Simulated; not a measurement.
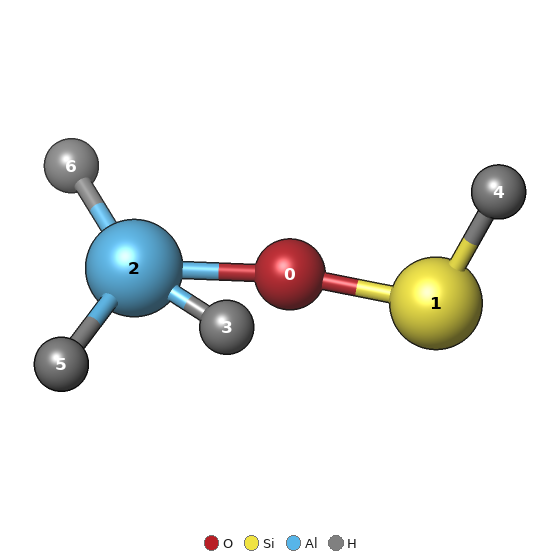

Starting geometry of the run. Atoms are numbered from 0, in the order of the input.

Input:

```yaml
crystal:
  periodic: [false, false, false]
  atoms:
    - {symbol: O, position_ang: [-0.046246, 0.028123, -0.052093]}
    - {symbol: Si, position_ang: [-1.120092, 0.341364, -1.232595]}
    - {symbol: Al, position_ang: [1.080016, 0.041956, 1.203081]}
    - {symbol: H, position_ang: [0.441933, 0.741891, 0.387357]}
    - {symbol: H, position_ang: [-2.434565, -0.282603, -0.892770]}
    - {symbol: H, position_ang: [1.543882, 1.439790, 1.771944]}
    - {symbol: H, position_ang: [1.597084, -1.353305, 1.728336]}
basis:
  gaussian: {orbitals: def2-SVP}
magnetization: {spin_polarized: true, initial_magnetization: 1}
hamiltonian: {xc: pbe, dispersion: d4}
relax: {f_tol: 0.03, max_steps: 250}
```

It was started with:

```sh
dft run in.yaml --threads 2 --pin off --events-out ev --progress --plain --max-ram 4352MiB
```

What the program printed (its end):

```
mean field -16569.76132096 eV, -608.9274971578 hartree, gradient 1.0e-5 eV, S^2 0.754896; 1 other end points of the search recorded, 0 dependent functions left out
the calculation of the forces begins
reference -16569.76135967 eV, -608.9274985804 hartree; 20, 19 occupied and 50, 51 virtual orbitals, 764 factors
Total energy: -16569.90042476 eV, -608.9326091280 hartree
Atom 0 at     0.384273     0.770773    -0.543274 Å, force     0.000874    -0.018271    -0.000120 eV/Å
Atom 1 at    -1.486434     0.318584    -0.667351 Å, force    -0.005702     0.008024    -0.008970 eV/Å
Atom 2 at     0.599243    -0.270524     1.002362 Å, force    -0.010915    -0.008969    -0.000506 eV/Å
Atom 3 at     0.562661     1.728778    -0.548632 Å, force     0.006597     0.026077    -0.003251 eV/Å
Atom 4 at    -1.110350    -0.647699     0.657631 Å, force     0.003384    -0.010502     0.012874 eV/Å
Atom 5 at     0.685147     0.655093     2.299436 Å, force     0.002513    -0.000362    -0.003053 eV/Å
Atom 6 at     1.427472    -1.597789     0.713087 Å, force     0.003249     0.004004     0.003028 eV/Å
Dipole moment:     0.169346     0.331173    -0.033120 e Å
```

The run behind this (7 atoms in its input) took 37 s on 2 threads of Arm Neoverse V2. The host was shared, and the program was a development build.
